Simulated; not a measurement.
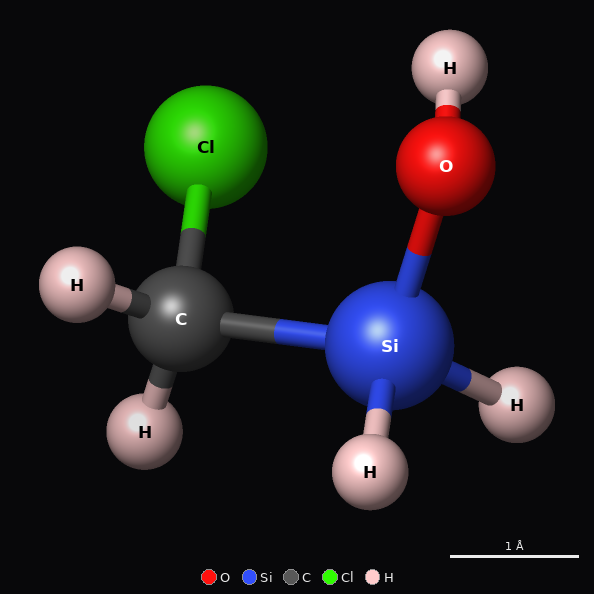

Starting geometry of the run.

The calculation was set up as follows.

```yaml
crystal:
  periodic: [false, false, false]
  atoms:
    - {symbol: O, position_ang: [-0.106661, 0.958242, -1.577483]}
    - {symbol: Si, position_ang: [0.729991, 0.089212, -0.464072]}
    - {symbol: C, position_ang: [-0.328944, -0.207234, 1.062596]}
    - {symbol: Cl, position_ang: [-1.836749, -1.016281, 0.528185]}
    - {symbol: H, position_ang: [-0.963401, 0.607429, -1.830644]}
    - {symbol: H, position_ang: [1.916183, 0.903210, -0.104222]}
    - {symbol: H, position_ang: [1.144927, -1.240707, -0.981629]}
    - {symbol: H, position_ang: [-0.618852, 0.719750, 1.558136]}
    - {symbol: H, position_ang: [0.152008, -0.860020, 1.792132]}
basis:
  gaussian: {orbitals: def2-SVP}
hamiltonian: {xc: {name: r2SCAN}, dispersion: d3bjatm}
md: {timestep: 1 fs, n_steps: 50, ensemble: nvt_nose_hoover, temperature: 500, initial_velocities: maxwell_boltzmann, seed: 734}
```

Command:

```sh
dft run in.yaml --threads 2 --pin off --events-out ev --progress --plain --max-ram 4352MiB
```

What the program printed (its end):

```
mean field -23554.57822944 eV, -865.6147840652 hartree, gradient 1.7e-5 eV, S^2 0.000000; 1 other end points of the search recorded, 0 dependent functions left out
the calculation of the forces begins
reference -23554.57823817 eV, -865.6147843862 hartree; 25, 25 occupied and 64, 64 virtual orbitals, 982 factors
md step    50: t =    50.00 fs  T =   292.1 K  F+E_penalty+E_count = -23554.63170869 eV  E_kin = 0.264258 eV  conserved = -23554.39558857 eV  (29 SCF iters)
Total energy: -23554.63171742 eV, -865.6167497124 hartree
Atom 0 at    -0.244996     0.863273    -1.502424 Å, force    -0.676307    -0.055051    -0.291051 eV/Å
Atom 1 at     0.733072     0.056212    -0.435358 Å, force     1.028399     0.392986    -0.655397 eV/Å
Atom 2 at    -0.289550    -0.178630     1.092091 Å, force    -0.121876    -2.203387     0.385783 eV/Å
Atom 3 at    -1.782818    -0.954323     0.452663 Å, force    -1.066628    -0.367027    -0.362105 eV/Å
Atom 4 at    -1.154589     0.499935    -1.585077 Å, force     0.768170     0.231566     0.126625 eV/Å
Atom 5 at     1.844855     0.983663    -0.037500 Å, force    -0.031173    -0.135927    -0.235712 eV/Å
Atom 6 at     1.316738    -1.203148    -1.089229 Å, force    -0.380209     0.383205     0.626664 eV/Å
Atom 7 at    -0.631467     0.685214     1.607900 Å, force    -0.098108     1.361087     0.486470 eV/Å
Atom 8 at    -0.000931    -0.929033     1.850856 Å, force     0.577732     0.392547    -0.081276 eV/Å
Dipole moment:     0.015264    -0.087075     0.297110 e Å
```

The calculation finished and met its thresholds.

Timing: the calculation behind this (9 atoms in its input) took 2.4 min (wall time) on 2 threads of Arm Neoverse V1. The host was shared, so the time is rough. The program was a development build.
